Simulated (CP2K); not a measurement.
# Core excitations of nitrosoethylene at the N K edge

Nitrosoethylene (C₂H₃NO) as a free molecule: its N 1s excitations, computed by linear-response time-dependent DFT in CP2K (PBE with 45 % exact exchange, aug-cc-pVDZ basis) at a relaxed geometry; the core level is corrected by the GW2X method. Each line is drawn as a Gaussian of 0.5 eV full width. The dashed line marks the ionisation threshold.

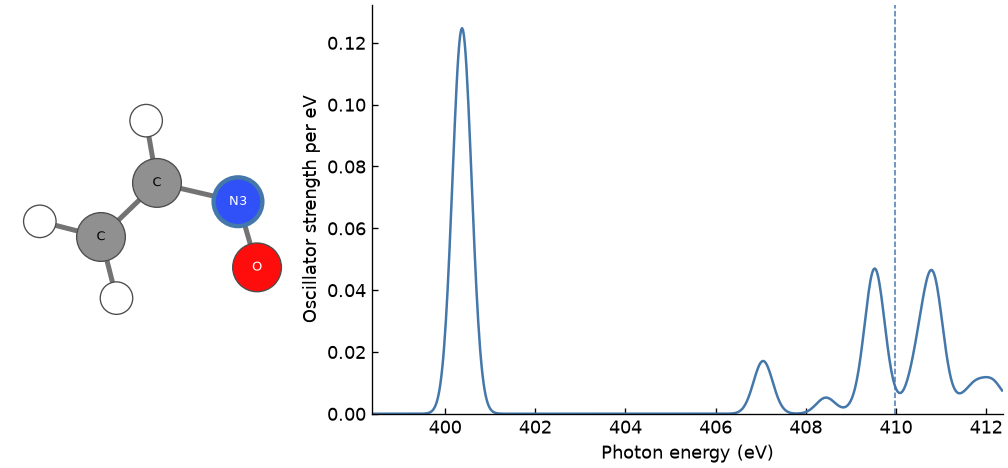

The first maximum lies at 400.4 eV, 9.6 eV below the threshold at 410.0 eV. N 1s lines computed in this way usually lie within about 1 eV of measured ones; vibrations are left out. Lines above the threshold stand for a continuum and depend on the basis set.

Measured cost: 11 s on 2 threads of Arm Neoverse V2, shared host (CP2K, core-level spectrum, PBEh(45%), all-electron, C2H3NO, 7 atoms, basis aug-cc-pVDZ).
